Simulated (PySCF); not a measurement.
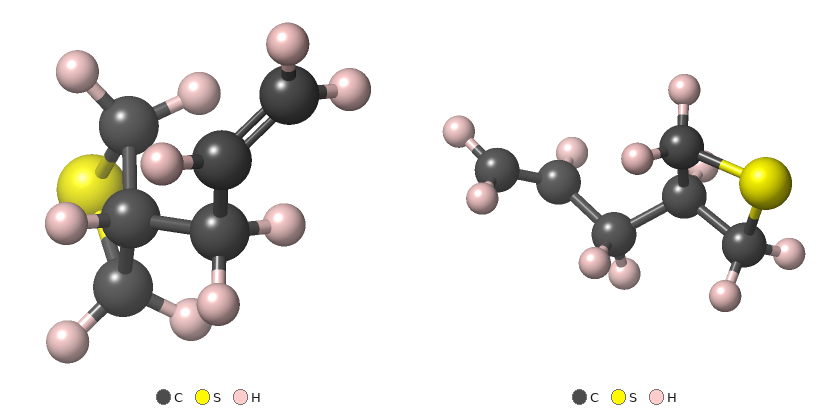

The same structure drawn twice, from different directions.

The computed structure is the end point of a GFN2-xTB optimisation. No frequency run is at hand to confirm it as a minimum.

What does the picture show?

It has 17 atoms: 6 carbon, 10 hydrogen and 1 sulfur (C₆H₁₀S). Its SMILES string is `C=CCC1CSC1`. Independent rings (smallest set): 1 of 4 members. Among its groups: alkene, thioether. The point group is C1. Coordination, clear cases only: 2 C trigonal planar; 1 C tetrahedral; 1 S bent.

More results for the same structure follow; atom numbers are the same in all pictures, views and colours differ.

Electronic properties

No frequency run is at hand to confirm it as a minimum. Level of theory: PBE0/def2-SVPD, gas phase (PySCF 2.14.0). Excitations: vertical, linear response.

What is the dipole moment?

2.09 D.

Estimate the HOMO energy (Kohn–Sham orbital).

−6.26 eV.

What is the brightest of the 6 lowest singlets?

5.90 eV.

What is the LUMO energy (Kohn–Sham orbital)?

0.01 eV.

Quadrupole coupling

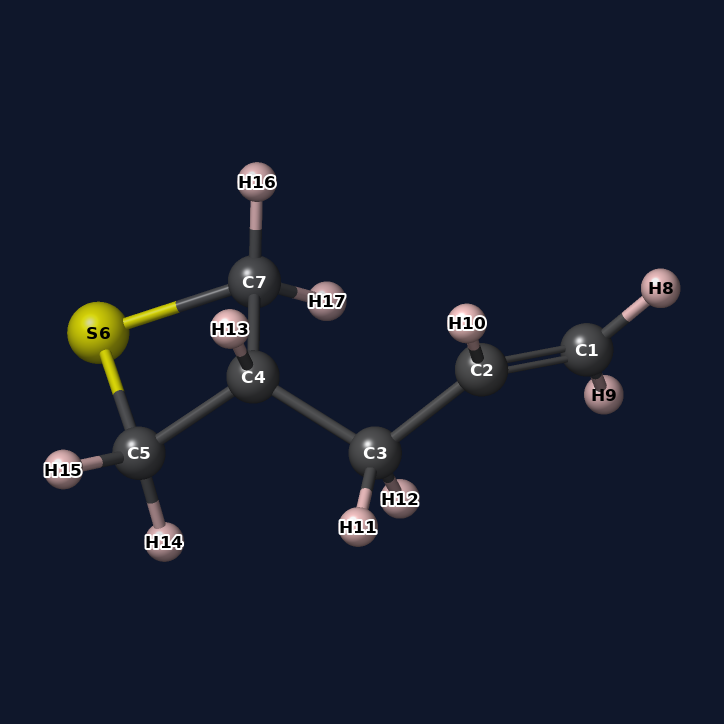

No frequency run is at hand to confirm it as a minimum. Electric field gradients from the ground-state density, PBE0/pcSseg-1 (PySCF 2.14.0), non-relativistic apart from any core potentials.

Give the largest field-gradient component, the quadrupole coupling constant and the asymmetry for 33S at S6 (Q = −67.81 mb).

```json
{"atom": "S6", "V_zz (a.u.)": "−3.149", "e²qQ/h (MHz)": "50.2", "η": "0.54"}
```

Ring current

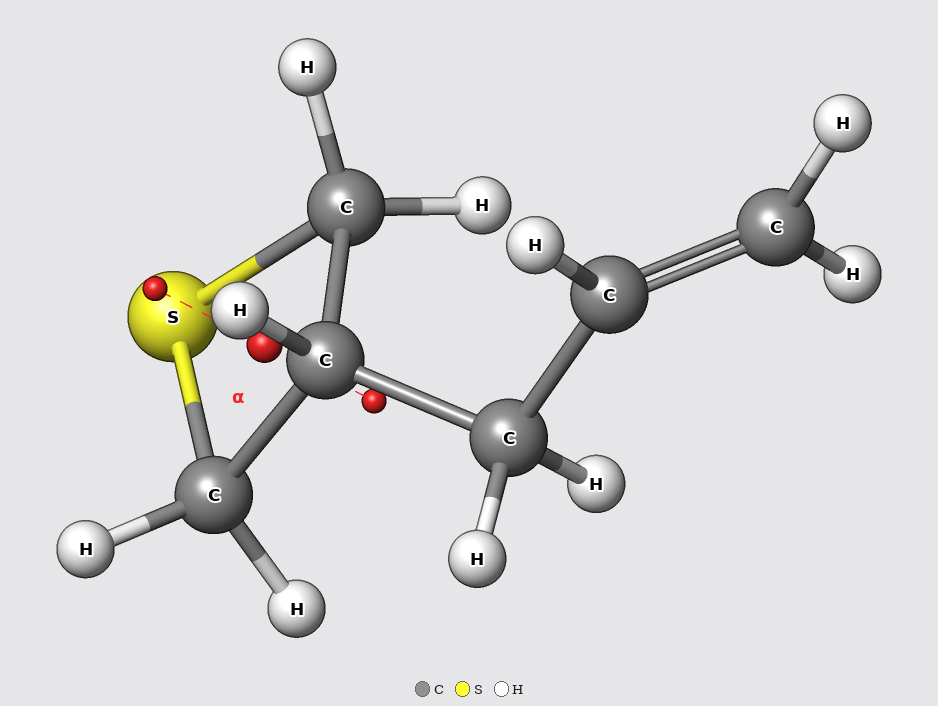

The small points mark where nucleus-independent chemical shifts (NICS) were computed: at the centre of each lettered ring and 1 Å above and below it. No frequency run is at hand to confirm it as a minimum. Method: GIAO PBE0/pcSseg-1 NMR shielding, non-relativistic, gas phase (PySCF 2.14.0).

Give NICS(0), NICS(1) and the out-of-plane component NICS(1)zz for each ring (means of the two sides).

```
ring  members  NICS(0)  NICS(1)  NICS(1)zz
   α      C3S     −0.9      0.8        7.9
```

Values in ppm.

Wall times with 17 atoms in the input: PBE0/pcSseg-1 NMR shielding, 18 s; TDDFT PBE0/def2-SVPD, 24 s. They ran on one thread of Intel Xeon 6975P-C. Each time covers all that its run computed. The hosts were shared, so the times are rough.
